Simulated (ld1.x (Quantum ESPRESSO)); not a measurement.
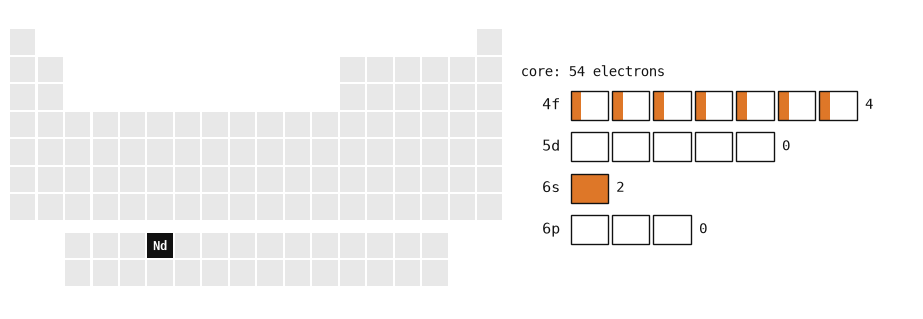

*Left, the place of neodymium in the periodic table; right, the valence shells of the reference configuration: a box for each of the 2l + 1 orbitals, shaded by the share of the shell that is filled, with the electron count at the right. The shells are those of the unaltered input.*

## Nd: pseudopotential generation

- system: neodymium (Nd, Z = 60), core [Xe], reference valence 4f4 5d0 6s2 6p0, valence charge 6. (This line and the method describe the unaltered input from which the odd one was made.)
- method: TM potential, revPBE, scalar-relativistic, made with ld1.x (Quantum ESPRESSO) 7.5

### Input
```
 &input
   title='Nd', zed=60., rel=1, dft='REVPBE', iswitch=3,
   config='[Xe] 4f4 5d0 6s2 6p0',
   nld=4, rlderiv=4.45, eminld=-2.0, emaxld=5.0, deld=0.02
 /
 &inputp
   pseudotype=2, tm=.true., lloc=1,
   nlcc=.true., new_core_ps=.true., rcore=0.80,
   file_pseudopw='Nd.UPF', file_wfcaegen='ae.wfc', file_wfcncgen='nc.wfc', file_beta='beta', file_chi='chi'
 /
4
6S  1  1   2.00   0.00  4.10  4.10  0.0
5D  3  2   0.00   0.00  2.25  2.25  0.0
4F  4  3   4.00   0.00  1.05  1.05  0.0
6P  2  1   0.00   0.00  3.70  3.70  0.0
 &test
   configts(1)='4f4 5d0 6s2 6p0'
 /
```

Command:
```bash
ld1.x < Nd.in > Nd.out
```

### Output
```
     Program LD1 v.7.5

 %%%%%%%%%%%%%%%%%%%%%%%%%%%%%%%%%%%%%%%%%%%%%%%%%%%%%%%%%%%%%%%%%%%%%%%%%%%%%%
     Error in routine read_psconfig (1):
     ps-label wrong?
 %%%%%%%%%%%%%%%%%%%%%%%%%%%%%%%%%%%%%%%%%%%%%%%%%%%%%%%%%%%%%%%%%%%%%%%%%%%%%%

     stopping ...
```

### Outcome

```
quantity                      value
 outcome     refused by the program
hardware  1 CPU thread, shared host
```

### Diagnosis

The input is odd on purpose: angular momentum of 6S typed wrongly. The generator stopped with the message “read_psconfig: ps-label wrong?”.

Run time: the calculation behind this lasted 0.01 s of wall time on one thread (processor not recorded).
